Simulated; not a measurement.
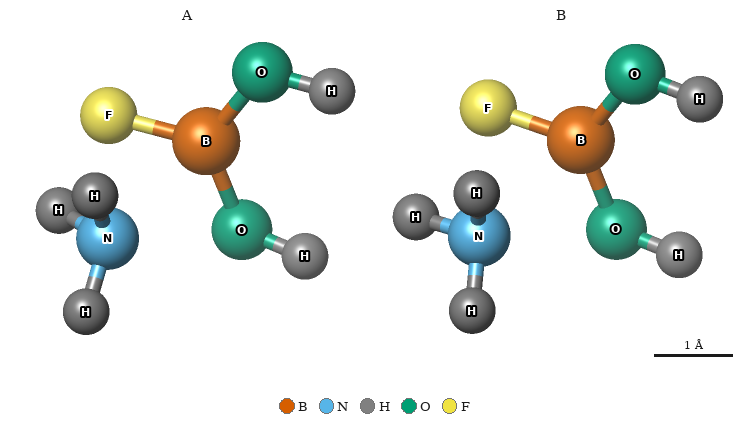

Two geometries of BNH5O2F, drawn at one scale. One is the start of a relaxation, the other its converged end. Style: ball-and-stick. Shown from a free direction.

Level of theory: RHF/6-31G*. (no spin polarisation; force threshold 0.03 eV/Å; at most 50 steps)

Question: Which geometry has the lower energy?

Answer: Structure B is the relaxed one. The run was meant to prepare an end point of a later path (reaction) calculation, from a guessed geometry; whether the relaxed structure still is that end point isn't judged here. After 7 geometry steps the energy has fallen by 6.10 kJ/mol. The largest force component goes from 1.1 to 0.02 eV/Å. The largest move after the best rigid fit is that of an H atom, 0.29 Å. Largest moves by element: H 0.29 Å, F 0.23 Å, B 0.06 Å, N 0.06 Å, O 0.04 Å. Some distances before and after: H–N 1.027 → 1.003 Å.

Limits of the set-up: Hartree-Fock leaves out electron correlation.

The run behind this (10 atoms in its input) took 21 s of wall time on one thread of Intel Xeon Platinum 8259CL (Skylake/Cascade Lake), with a peak memory of 0.17 GiB. The host was shared with other jobs. The program was a development build.
